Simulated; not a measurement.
```yaml
crystal:
  periodic: [false, false, false]
  atoms:
    - {symbol: Na, position_ang: [1.226131, -0.133851, 1.500337]}
    - {symbol: C, position_ang: [-0.195634, -0.388930, -0.249455]}
    - {symbol: S, position_ang: [-0.181454, 1.270212, -0.191378]}
    - {symbol: H, position_ang: [-0.865809, -0.756625, -1.080301]}
basis:
  gaussian: {orbitals: def2-TZVPP}
hamiltonian: {xc: pbe0, dispersion: d4}
```

Geometry: moved along internal coordinates away from the minimum.

Work out the structure from the coordinates.

Formula CHNaS. All atoms lie on one plane. Coordination, clear cases only: 1 C T-shaped.

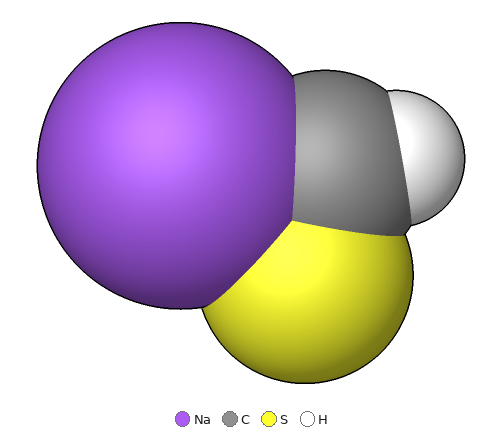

Figure made from data computed with an electronic-structure code.

The run behind this (4 atoms in its input) took 2 s (wall time) on 2 threads (processor not recorded). The program was a development build.
